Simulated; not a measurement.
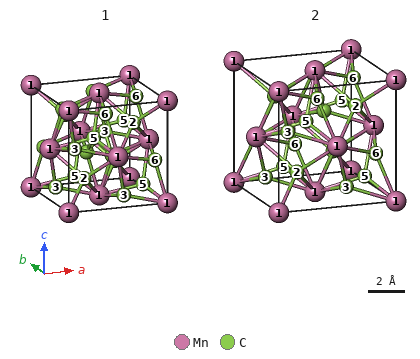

Two geometries of crystalline MnC5 (a generated structure, set up in F-43m) (coarse preliminary run), drawn at one scale. One is the start of a relaxation, the other its converged end. A ball-and-stick model of the conventional cell (4 times the calculation's cell), seen slightly off an axis. Lengths and directions refer to the drawn axes.

Level of theory: DFT PBE, scalar-relativistic, plane waves, PAW. Set-up: plane-wave cutoff 420 eV; k-point mesh 4 × 4 × 4; occupations gaussian; smearing width 0.1 eV; collinear spin; cell and atoms relaxed; force threshold 0.04 eV/Å; at most 70 steps.

> Which of the two is the end point?

Structure 1 is the relaxed one. Over 7 accepted moves (10 points after the start) the energy falls by 8.745 eV per cell of the calculation. Largest force component: 0.084 eV/Å at the start, 0.004 eV/Å at the end. Pressure: −27.83 GPa at the start and −0.05 GPa at the end. The line search rejected the trial step at point 6 of the run, counted from 0. The SCF was repeated twice at an unchanged geometry on a basis and grid sized afresh for the cell, which shifted the energy by 18.4 meV per cell of the calculation at most. The largest moves relative to the cell, 0.33 Å, are those of C atoms. Mn stays in place. The drawn cell changes as follows: a = b = c 7.014 → 5.905 Å (−15.8 %); the volume changes by −40.4 %. Near-neighbour distances that change, for instance: C–C 2.480 → 1.555 Å, C–Mn 3.037 → 2.557 Å, C–Mn 2.908 → 2.525 Å. The space group stays F-43m (No. 216). The run may lie on a higher electronic state than the lowest, so the end point isn't shown to be the ground-state structure. The run took 84 s on 1 thread of Intel(R) Xeon(R) Processor @ 2.70GHz, on a shared host, peak memory 0.41 GiB.
